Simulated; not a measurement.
Input

```
crystal:
  periodic: [false, false, false]
  atoms:
    - {symbol: Al, position_ang: [0.293212, 0.933231, 0.405731]}
    - {symbol: C, position_ang: [2.172959, 0.360244, 0.650145]}
    - {symbol: C, position_ang: [2.543659, -1.129441, 0.638250]}
    - {symbol: H, position_ang: [2.511684, 0.836672, 1.599895]}
    - {symbol: H, position_ang: [2.750787, 0.903044, -0.136634]}
    - {symbol: H, position_ang: [3.633764, -1.297797, 0.774804]}
    - {symbol: H, position_ang: [2.028603, -1.691630, 1.445583]}
    - {symbol: H, position_ang: [2.261683, -1.619587, -0.317151]}
    - {symbol: C, position_ang: [-0.293541, 2.734971, 0.953023]}
    - {symbol: C, position_ang: [-1.759119, 3.099570, 0.668740]}
    - {symbol: H, position_ang: [0.394533, 3.468619, 0.468798]}
    - {symbol: H, position_ang: [-0.067327, 2.841180, 2.040940]}
    - {symbol: H, position_ang: [-2.015059, 4.127792, 1.005485]}
    - {symbol: H, position_ang: [-1.994250, 3.040473, -0.414950]}
    - {symbol: H, position_ang: [-2.460652, 2.403584, 1.175269]}
    - {symbol: O, position_ang: [-0.952976, -0.014748, -0.310416]}
    - {symbol: C, position_ang: [-1.264181, -1.247937, -0.913715]}
    - {symbol: C, position_ang: [-1.136676, -2.398248, 0.089898]}
    - {symbol: C, position_ang: [-0.416156, -1.478155, -2.168348]}
    - {symbol: H, position_ang: [-2.333570, -1.193872, -1.233303]}
    - {symbol: H, position_ang: [-0.080837, -2.522441, 0.409463]}
    - {symbol: H, position_ang: [-1.477389, -3.357688, -0.350345]}
    - {symbol: H, position_ang: [-1.751415, -2.193253, 0.989093]}
    - {symbol: H, position_ang: [-0.522836, -0.625265, -2.868276]}
    - {symbol: H, position_ang: [0.657646, -1.577297, -1.901685]}
    - {symbol: H, position_ang: [-0.722546, -2.402028, -2.700295]}
basis:
  gaussian: {orbitals: def2-TZVP, initial_orbitals: start.molden}
hamiltonian: {xc: pbe0, dispersion: d4}
scf: {omitted_lower_state_checks: [starts]}
output: {forces: true, orbitals: {seedname: orbitals}}
```

Launched as:

```sh
dft run in.yaml --threads 2 --pin off --events-out ev --progress --plain --max-ram 22528MiB --backend cuda --devices 0, --max-vram 18GiB
```

Geometry: PBE-D4/def2-SVP; not at a stationary point (largest force 0.6 eV/Å).

The calculation used RKS PBE0-D4/def2-TZVP.

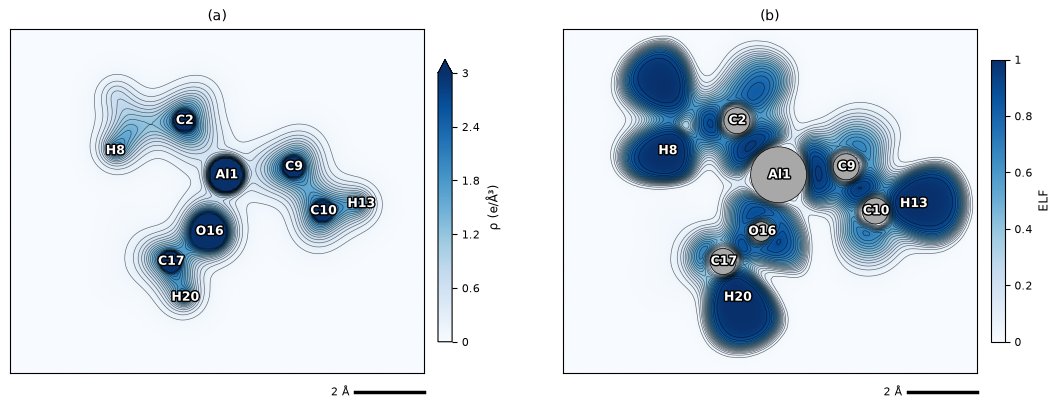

C7H17AlO. (a) electron density; (b) ELF on the plane of atoms C2, Al1 and O16. Grey discs cover the atomic cores in the ELF map.

> What do the fields say about this system?

- The plane passes through Al, C, H and O nuclei.
- C–O (1.41 Å): ρ is about 2 e/Å³ halfway, with its minimum of 1.7 e/Å³ about 0.5 Å from C; the ELF peaks at about 0.85 between the atoms; a shared but strongly polarised pair.
- C–C (1.54 Å): ρ at the midpoint is about 1.6 e/Å³; the ELF peaks at about 0.95 between the atoms, as expected for a shared electron pair.
- Al–O (1.72 Å): the density is about 0.81 e/Å³ at the midpoint; the ELF peaks at about 0.85 in the valence shell of O, 0.6 Å from its nucleus, and is about 0.40 at the midpoint.
- C–Al (1.97 Å): ρ at the midpoint is about 0.71 e/Å³; the ELF peaks at about 0.95 between the atoms; a shared but strongly polarised pair.
- C–H (1.11 Å): the density is about 1.9 e/Å³ at the midpoint; the ELF climbs to about 1 towards the hydrogen, as it does in any bond to H (an ordinary covalent bond to hydrogen).
- The ELF also peaks beside O16, away from the bonds: lone-pair regions.

Time and hardware: the PBE0-D4/def2-TZVP single point behind this (26 atoms in its input) took 3.3 s (wall time) on one NVIDIA H100 GPU, with 2 threads of AMD EPYC 7R13. The host and GPU were shared, and the program was a development build.
